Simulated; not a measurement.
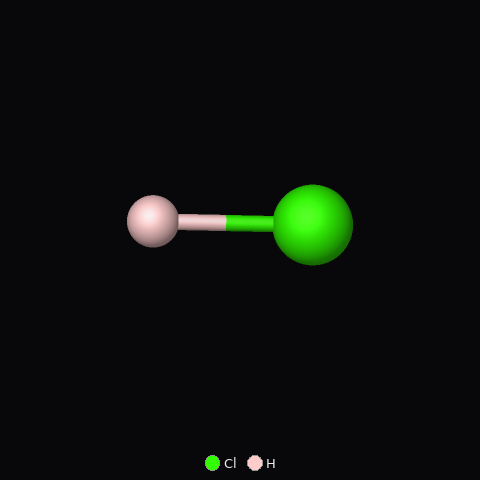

Simulated data, not a measurement (program: the program).

A ball-and-stick model of a molecule. Every bond is drawn as one stick, whatever its order.

Which formula does it have?

Answer. HCl, 2 atoms: 1 hydrogen and 1 chlorine.

Count the bonded pairs by element.

Answer. 1 Cl–H. Sticks follow a distance rule.

What is the point group of this geometry?

Answer. C∞v.

Run time: the PBE0-D4/def2-TZVP relaxation behind this (2 atoms in its input) took 0.75 s of wall time on 4 threads of Arm Neoverse N1. The host was shared with other jobs. The program was a development build.
